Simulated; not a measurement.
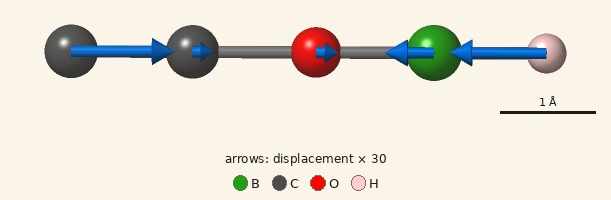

This is a relaxation of C₂HBO. The starting structure is drawn; blue arrows show the displacements, 30 times their true length. The two geometries are superimposed by the best rigid fit.

Style: ball-and-stick. Shown face on.



Level of theory: RKS PBE0-D4/def2-TZVP.

Input
```yaml
crystal:
  periodic: [false, false, false]
  atoms:
    - {symbol: B, position_ang: [-0.703271, 1.001977, -0.389021]}
    - {symbol: C, position_ang: [1.388857, -1.978763, 0.768191]}
    - {symbol: C, position_ang: [0.689174, -0.981952, 0.381312]}
    - {symbol: O, position_ang: [-0.022732, 0.032287, -0.012352]}
    - {symbol: H, position_ang: [-1.352027, 1.926450, -0.748131]}
basis:
  gaussian: {orbitals: def2-TZVP}
hamiltonian: {xc: pbe0, dispersion: d4}
relax: {f_tol: 0.005, max_steps: 200}
```

Launched with:
```bash
dft run in.yaml --threads 2 --pin off --events-out ev --progress --plain --max-ram 4352MiB
```

What did the optimiser do to the structure, and how much energy did it gain?

After 4 geometry steps the energy has fallen by 1.35 kcal/mol. The largest force component goes from 1.6 to 0.005 eV/Å. The largest move after the best rigid fit is that of C2, 0.037 Å. By element the largest moves are C 0.037 Å, H 0.034 Å, B 0.017 Å, O 0.008 Å. Some distances before and after: C2–C3 1.278 → 1.248 Å, B1–O4 1.243 → 1.218 Å, B1–H5 1.185 → 1.168 Å. Cost: 8.5 s on 2 threads of Intel Xeon Platinum 8223CL @ 3.00GHz (shared host).
